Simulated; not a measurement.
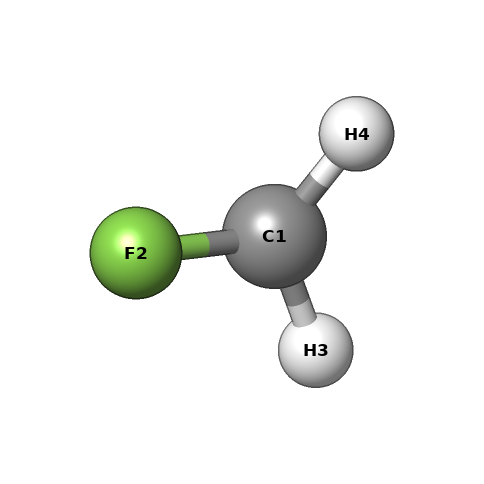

Atoms carry their numbers in the input. State: neutral, doublet. Computed geometry: PBE0-D4/def2-TZVP optimisation.

List the bonds and their lengths.

| bond | length (Å) |
| --- | --- |
| C1–F2 | 1.331 |
| C1–H3 | 1.082 |
| C1–H4 | 1.082 |

Time and hardware: the PBE0-D4/def2-TZVP relaxation behind this (4 atoms in its input) took 1.4 s on 8 threads of Arm Neoverse V2. The host was shared, so the time is rough. The program was a development build.
